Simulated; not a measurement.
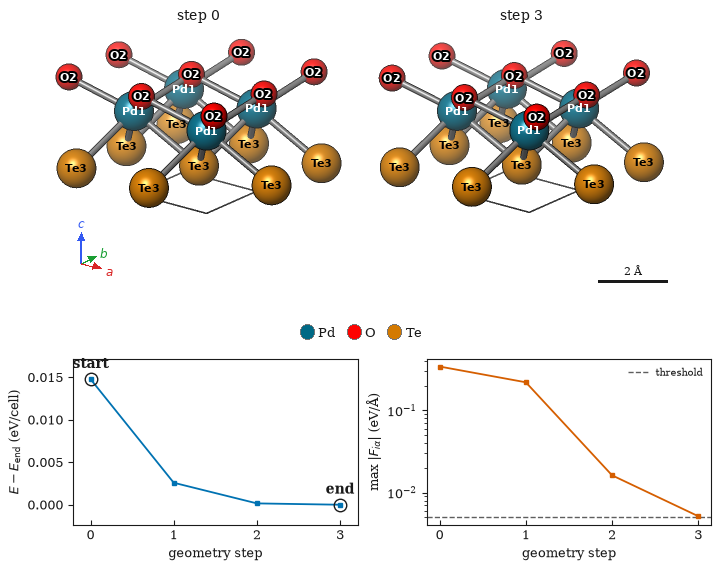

First and last geometry of a relaxation of a slab of composition TePdO, with the history of the run. The picture is a ball-and-stick view of the cell of the calculation, outlined in the plane, without the vacuum, seen slightly off an axis.

These are results of DFT, HSE06, plane waves, PAW, not measurements.

Input file:
```yaml
crystal:
  lattice:
    - [3.5829981333, 0.0, 0.0]
    - [-1.7914990667, 3.1029674052, 0.0]
    - [0.0, 0.0, 29.6027251312]
  atoms:
    - { symbol: Pd, position: [0.0, 0.0, 0.310947604] }
    - { symbol: O, position: [0.3333333333, 0.6666666667, 0.339390284] }
    - { symbol: Te, position: [0.6666666667, 0.3333333333, 0.2617403034] }
  periodic: [true, true, false]
kpoints:
  mp_grid: { grid: [6, 6, 1] }
hamiltonian:
  xc: hse06
scf:
  occupations: { method: fermi_dirac, width: 0.02 }
relax:
  f_tol: 0.005
  cell: {}
```

Launched with:
```bash
dft run input.yaml --threads 4 --pin off --max-ram 5529MiB --backend cpu --events-out ev --progress --plain --runs-dir out
```

**Read the history and describe the run.**

The run was cut off at its time limit before the relaxation converged, so the last structure is only a point on the way. Over 3 geometry steps the energy falls by 14.8 meV per cell of the calculation. Largest force component: 0.34 eV/Å at the start, 0.0052 eV/Å at the end. The atom that moves furthest relative to the cell and the layer's centre is O2 (0.034 Å along the normal (−c)). Largest moves by element: O 0.034 Å, Te 0.030 Å, Pd 0.004 Å. In the plane the drawn cell goes a 3.583 → 3.571 Å (−0.3 %), b 3.583 → 3.571 Å (−0.3 %). Among the contacts that change: Pd1–O2 2.233 → 2.213 Å, Pd1–Te3 2.530 → 2.510 Å. The run took 9.5 min on 4 threads of Arm Neoverse N1, on a shared host, peak memory 4.3 GiB.
